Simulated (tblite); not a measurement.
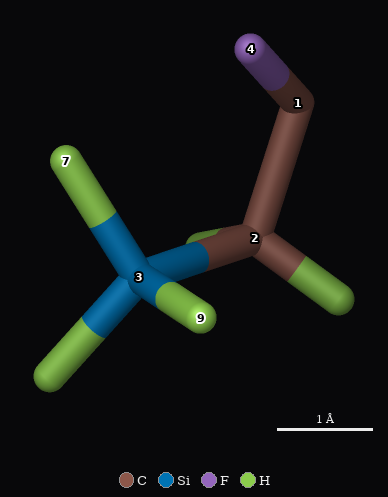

Fig. 1: The structure as given in the input (stick view, seen at a tilt; atoms are numbered from 1 in the order of the input).

# Geometry relaxation of C$_{2}$H$_{5}$FSi

System: C$_{2}$H$_{5}$FSi, multiplicity 3, SMILES F[C]C[SiH3].
Method: GFN2-xTB geometry optimisation, gas phase (tblite 0.8.0).

**Input**
```
{"job": {"kind": "relax", "xc": "GFN2-xTB", "basis": "xTB"}, "charge": 0, "multiplicity": 3}
C      1.619463     0.759967     0.000018
C      0.825765    -0.527142     0.022985
Si    -0.984861    -0.080797    -0.000372
F      0.819536     1.882586     0.082656
H      1.133935    -1.107144     0.891946
H      0.991355    -1.116213    -0.896985
H     -1.127991     1.118340    -0.834778
H     -1.802900    -1.142792    -0.587874
H     -1.517833     0.228610     1.333578
```

The first line tells a small driver script what to run in tblite; the rest is the geometry in Å.

Run as:
```bash
OMP_NUM_THREADS=1 python <driver script> task.json out
```

**The program's output**
```
step      E/eV     max force
  0    -356.29118    2.258
  1    -356.45099    0.976
  2    -356.49856    0.701
  3    -356.52309    0.721
  4    -356.57023    0.593
  5    -356.58334    0.290
  6    -356.59036    0.263
  7    -356.59757    0.362
  8    -356.60783    0.549
  9    -356.62197    0.558
 10    -356.63558    0.351
 11    -356.64195    0.181
 12    -356.64422    0.128
 13    -356.64585    0.125
 14    -356.64741    0.134
 15    -356.64882    0.120
 16    -356.64997    0.127
 17    -356.65094    0.107
 18    -356.65182    0.109
 19    -356.65255    0.081
 20    -356.65308    0.066
 21    -356.65352    0.074
 22    -356.65406    0.095
 23    -356.65479    0.110
 24    -356.65557    0.106
 25    -356.65627    0.097
 26    -356.65685    0.067
 27    -356.65740    0.087
 28    -356.65799    0.090
 29    -356.65853    0.072
 30    -356.65894    0.070
 31    -356.65941    0.089
 32    -356.66022    0.109
 33    -356.66141    0.153
 34    -356.66280    0.148
 35    -356.66418    0.097
 36    -356.66539    0.138
 37    -356.66687    0.169
 38    -356.66880    0.160
 39    -356.67043    0.107
 40    -356.67060    0.153
 41    -356.67165    0.083
 42    -356.67211    0.070
 43    -356.67411    0.049
 44    -356.67442    0.041
 45    -356.67462    0.037
 46    -356.67477    0.032
 47    -356.67505    0.036
 48    -356.67532    0.038
 49    -356.67549    0.025
 50    -356.67558    0.025
 51    -356.67564    0.028
 52    -356.67572    0.026
 53    -356.67581    0.019
 54    -356.67587    0.018
 55    -356.67591    0.018
 56    -356.67596    0.021
 57    -356.67606    0.028
 58    -356.67626    0.045
 59    -356.67658    0.054
 60    -356.67704    0.078
 61    -356.67740    0.079
 62    -356.67783    0.091
 63    -356.67813    0.051
 64    -356.67890    0.046
 65    -356.67920    0.045
 66    -356.67951    0.044
 67    -356.67964    0.044
 68    -356.67977    0.029
 69    -356.67994    0.039
 70    -356.68007    0.047
 71    -356.68023    0.056
 72    -356.68042    0.046
 73    -356.68065    0.038
 74    -356.68083    0.020
 75    -356.68091    0.020
 76    -356.68094    0.010
 77    -356.68094    0.013
 78    -356.68095    0.006
```

**Trajectory as extended XYZ (Å, eV, eV/Å), 12 of the 27 frames kept, from step=0 to step=78**
```
9
Properties=species:S:1:pos:R:3:forces:R:3 step=0 energy=-356.29118
C     1.6195    0.7600    0.0000   -2.1610  -0.6470   0.0950
C     0.8258   -0.5271    0.0230    2.0270   0.8460  -0.4140
Si   -0.9849   -0.0808   -0.0004   -1.7870   0.7010   0.0430
F     0.8195    1.8826    0.0827    1.3770  -0.1680   0.0570
H     1.1339   -1.1071    0.8919   -0.0180  -0.2540  -0.1030
H     0.9914   -1.1162   -0.8970    0.3550   0.0430   0.3900
H    -1.1280    1.1183   -0.8348   -0.1690  -0.2540  -0.0660
H    -1.8029   -1.1428   -0.5879    0.1630  -0.1900   0.0280
H    -1.5178    0.2286    1.3336    0.2140  -0.0770  -0.0300
9
Properties=species:S:1:pos:R:3:forces:R:3 step=6 energy=-356.59036
C     1.5358    0.7378    0.0017    0.1580  -0.0480   0.0450
C     0.8158   -0.5125    0.0101    0.0610   0.1520  -0.0440
Si   -1.0838   -0.0589   -0.0045    0.1180  -0.0880  -0.0230
F     0.9647    1.9585    0.1026    0.1390  -0.0790   0.0290
H     1.1223   -1.1360    0.8660   -0.2390   0.1090  -0.0230
H     1.0675   -1.1189   -0.8740   -0.0940   0.1280   0.0200
H    -1.1765    1.1147   -0.8728   -0.1590  -0.0960   0.0280
H    -1.7911   -1.1963   -0.5886   -0.0170  -0.0610   0.0490
H    -1.4983    0.2270    1.3707    0.0320  -0.0170  -0.0810
9
Properties=species:S:1:pos:R:3:forces:R:3 step=15 energy=-356.64882
C     1.6127    0.7289    0.0429   -0.0070  -0.0590   0.0210
C     0.8066   -0.4611   -0.0124   -0.0420   0.0450   0.0070
Si   -1.1029   -0.0798   -0.0317    0.0840   0.0230  -0.0040
F     1.1547    1.9923    0.1386   -0.0050  -0.0500   0.0010
H     0.9926   -1.1041    0.8632    0.0430  -0.0050  -0.1110
H     1.0672   -1.0624   -0.8962   -0.0340   0.0410   0.0900
H    -1.3268    1.0675   -0.9030   -0.0360   0.0020  -0.0280
H    -1.7739   -1.2760   -0.5419    0.0370  -0.0110   0.0300
H    -1.4737    0.2102    1.3517   -0.0400   0.0150  -0.0050
9
Properties=species:S:1:pos:R:3:forces:R:3 step=21 energy=-356.65352
C     1.6287    0.7201    0.0638    0.0070   0.0050   0.0080
C     0.8013   -0.4504   -0.0119    0.0020  -0.0230  -0.0030
Si   -1.1040   -0.0671   -0.0366    0.0410  -0.0260   0.0290
F     1.1869    1.9886    0.1463   -0.0100   0.0320   0.0020
H     0.9929   -1.1134    0.8435   -0.0180  -0.0330   0.0170
H     1.0531   -1.0475   -0.8977   -0.0090   0.0200  -0.0580
H    -1.3683    1.0606   -0.9231    0.0140  -0.0090  -0.0090
H    -1.7459   -1.2904   -0.5161    0.0050  -0.0260  -0.0140
H    -1.4883    0.2150    1.3429   -0.0320   0.0610   0.0280
9
Properties=species:S:1:pos:R:3:forces:R:3 step=27 energy=-356.65740
C     1.6341    0.7157    0.0870   -0.0030   0.0080   0.0490
C     0.8043   -0.4512   -0.0112   -0.0330   0.0080  -0.0120
Si   -1.0981   -0.0658   -0.0208   -0.0850  -0.0100  -0.0140
F     1.1940    1.9872    0.1495    0.0040  -0.0150  -0.0040
H     0.9947   -1.1436    0.8211    0.0240   0.0090  -0.0030
H     1.0361   -1.0207   -0.9216    0.0170   0.0060  -0.0290
H    -1.3758    1.0396   -0.9349    0.0380  -0.0250   0.0100
H    -1.7139   -1.3066   -0.5004   -0.0010   0.0200   0.0430
H    -1.5189    0.2608    1.3425    0.0390  -0.0020  -0.0410
9
Properties=species:S:1:pos:R:3:forces:R:3 step=36 energy=-356.66539
C     1.6199    0.7073    0.2060   -0.0470   0.0190  -0.0160
C     0.7968   -0.4456   -0.0193   -0.0020  -0.0290   0.0250
Si   -1.1107   -0.0784   -0.0164   -0.0040   0.0090   0.0040
F     1.2050    1.9869    0.1433    0.0120  -0.0040  -0.0200
H     1.0060   -1.1962    0.7498   -0.0240  -0.0670   0.0160
H     1.0224   -0.9382   -0.9789    0.0590   0.0520  -0.0070
H    -1.3425    0.9950   -0.9825   -0.0350  -0.0710   0.0020
H    -1.7209   -1.3549   -0.4158    0.0200   0.1310   0.0360
H    -1.5196    0.3396    1.3249    0.0210  -0.0410  -0.0400
9
Properties=species:S:1:pos:R:3:forces:R:3 step=42 energy=-356.67211
C     1.5971    0.7004    0.3010    0.0270  -0.0320   0.0420
C     0.7927   -0.4430   -0.0202    0.0130   0.0130  -0.0120
Si   -1.1143   -0.0815   -0.0174    0.0270   0.0190   0.0230
F     1.2401    1.9872    0.1336   -0.0210  -0.0200  -0.0260
H     0.9951   -1.2497    0.6905    0.0140   0.0220   0.0020
H     1.0370   -0.8505   -1.0147    0.0430  -0.0050  -0.0130
H    -1.3517    0.9392   -1.0323   -0.0460  -0.0040  -0.0290
H    -1.7312   -1.3664   -0.3363   -0.0450  -0.0200  -0.0490
H    -1.5082    0.3798    1.3070   -0.0110   0.0270   0.0630
9
Properties=species:S:1:pos:R:3:forces:R:3 step=51 energy=-356.67564
C     1.5810    0.6964    0.3597    0.0090  -0.0040  -0.0040
C     0.7960   -0.4417   -0.0225   -0.0100  -0.0110   0.0100
Si   -1.1179   -0.0856   -0.0158    0.0050   0.0020   0.0000
F     1.2636    1.9802    0.1120   -0.0010  -0.0010  -0.0200
H     0.9970   -1.2627    0.6697   -0.0040  -0.0090   0.0080
H     1.0680   -0.8174   -1.0234    0.0000   0.0270   0.0070
H    -1.3846    0.9109   -1.0495    0.0020   0.0080   0.0060
H    -1.7591   -1.3623   -0.3301    0.0020  -0.0060  -0.0050
H    -1.4875    0.3977    1.3111   -0.0020  -0.0070  -0.0010
9
Properties=species:S:1:pos:R:3:forces:R:3 step=57 energy=-356.67606
C     1.5763    0.6965    0.3681   -0.0030   0.0060   0.0150
C     0.7954   -0.4443   -0.0165    0.0080   0.0220  -0.0020
Si   -1.1173   -0.0874   -0.0148   -0.0160  -0.0120  -0.0060
F     1.2641    1.9764    0.0934    0.0090  -0.0040  -0.0130
H     0.9988   -1.2682    0.6708   -0.0030   0.0000   0.0050
H     1.0713   -0.8067   -1.0198    0.0000  -0.0190  -0.0180
H    -1.3852    0.9138   -1.0430    0.0090   0.0140  -0.0070
H    -1.7622   -1.3606   -0.3383    0.0090   0.0020   0.0040
H    -1.4849    0.3959    1.3113   -0.0140  -0.0100   0.0230
9
Properties=species:S:1:pos:R:3:forces:R:3 step=63 energy=-356.67813
C     1.5510    0.7081    0.3940    0.0300   0.0040   0.0130
C     0.7880   -0.4395    0.0006   -0.0210  -0.0190  -0.0070
Si   -1.1301   -0.0897   -0.0143    0.0350   0.0160   0.0300
F     1.3133    1.9651   -0.0192    0.0080   0.0480  -0.0140
H     0.9812   -1.2535    0.7011    0.0080  -0.0010  -0.0130
H     1.0848   -0.8057   -0.9961   -0.0080  -0.0080   0.0080
H    -1.3888    0.9642   -0.9943    0.0070  -0.0410   0.0240
H    -1.7482   -1.3586   -0.3994   -0.0290   0.0220  -0.0060
H    -1.4947    0.3249    1.3387   -0.0300  -0.0210  -0.0350
9
Properties=species:S:1:pos:R:3:forces:R:3 step=72 energy=-356.68042
C     1.5537    0.7257    0.3746   -0.0200   0.0330  -0.0240
C     0.7904   -0.4353    0.0207   -0.0270  -0.0300  -0.0050
Si   -1.1290   -0.0935   -0.0049   -0.0010   0.0050   0.0230
F     1.3378    1.9604   -0.1147    0.0230  -0.0120   0.0130
H     0.9845   -1.2255    0.7471    0.0180  -0.0040  -0.0080
H     1.0822   -0.8350   -0.9649    0.0120   0.0110   0.0170
H    -1.3753    1.0102   -0.9267    0.0050   0.0070  -0.0170
H    -1.7518   -1.3299   -0.4770   -0.0050  -0.0070  -0.0030
H    -1.5360    0.2383    1.3569   -0.0060  -0.0030   0.0040
9
Properties=species:S:1:pos:R:3:forces:R:3 step=78 energy=-356.68095
C     1.5411    0.7312    0.3890   -0.0020   0.0020  -0.0010
C     0.7866   -0.4331    0.0241    0.0020   0.0000  -0.0010
Si   -1.1347   -0.0977   -0.0013    0.0020   0.0010   0.0000
F     1.3669    1.9560   -0.1379    0.0010  -0.0030   0.0010
H     0.9892   -1.2271    0.7432   -0.0010   0.0010   0.0030
H     1.0880   -0.8187   -0.9635   -0.0050   0.0020   0.0000
H    -1.3746    1.0088   -0.9231    0.0000  -0.0030   0.0000
H    -1.7593   -1.3313   -0.4801    0.0000   0.0020  -0.0010
H    -1.5467    0.2272    1.3608    0.0020  -0.0020   0.0000
```

**Key numbers**

- outcome: converged
- total energy: −356.6810 eV
- hardware: 1 CPU thread, shared host
- wall time: 1.2 s
- peak memory: 0.18 GiB

Hardware: one thread of Arm Neoverse V1. The machine was shared with other jobs.
